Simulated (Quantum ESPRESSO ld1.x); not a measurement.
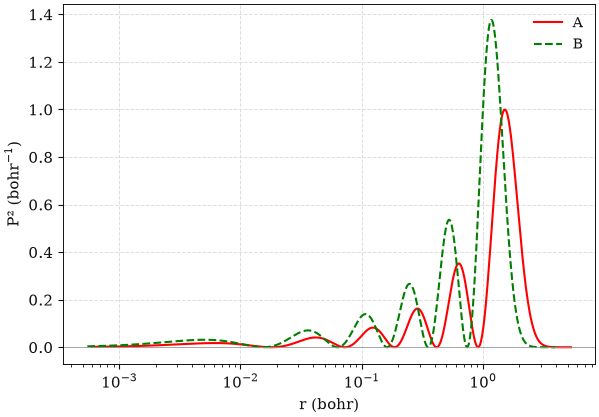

Two nuclei with the same 74 electrons, [Xe] 4f14 5d4 6s2 (high spin), were computed: Po¹⁰⁺; U¹⁸⁺. Level of theory: scalar-relativistic Kohn-Sham, LDA (Slater exchange, VWN5 correlation), spin-polarised, spherical densities, point nucleus. Computed with Quantum ESPRESSO ld1.x 7.5.

The plot shows P² of the 6s down orbital in both runs (large components where relativistic).

Assign A and B.

Answer. A is Po¹⁰⁺ (⟨r⟩ = 1.56 bohr, eigenvalue −144.0 eV); B is U¹⁸⁺ (⟨r⟩ = 1.18 bohr, eigenvalue −332.0 eV). The larger nuclear charge pulls the orbital in.

Time and hardware: of two timed runs behind this, the shorter needed 1.5 s of wall time and the longer 1.6 s, on one thread (processor not recorded).
